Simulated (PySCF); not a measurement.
```xyz
13
charge -1, multiplicity 1
C     2.5643   -0.7882   -0.1827
C     1.3306    0.0577    0.0305
C     0.2372    0.5149    0.1257
C    -1.1489    1.0223    0.6509
C    -2.1037   -0.0283    0.0473
O    -3.4092    0.1221    0.3333
H     2.3376   -1.1989   -1.1470
H     3.5325   -0.2279   -0.2123
H     2.6950   -1.6543    0.5449
H    -1.1770    1.0618    1.7163
H    -1.4159    2.0407    0.4152
H    -1.6305   -1.1084    0.1987
H    -1.8355   -0.0073   -1.0844
```

Geometry: a distorted geometry made from a computed GFN2-xTB structure, not a minimum.

Work out the structure from the coordinates.

It has 13 atoms: 5 carbon, 7 hydrogen and 1 oxygen (C5H7O(-)). As SMILES it reads `CC#CCC[O-]`. It has no ring. Among its groups: alkyne. Coordination, clear cases only: 2 C tetrahedral.

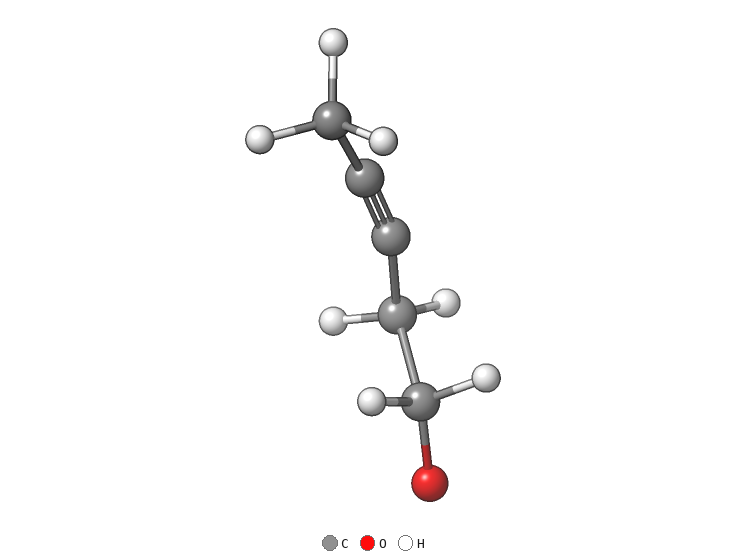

The PBE0/pcSseg-1 NMR shielding run behind this (13 atoms in its input) took 11 s (wall time) on one thread (processor not recorded).
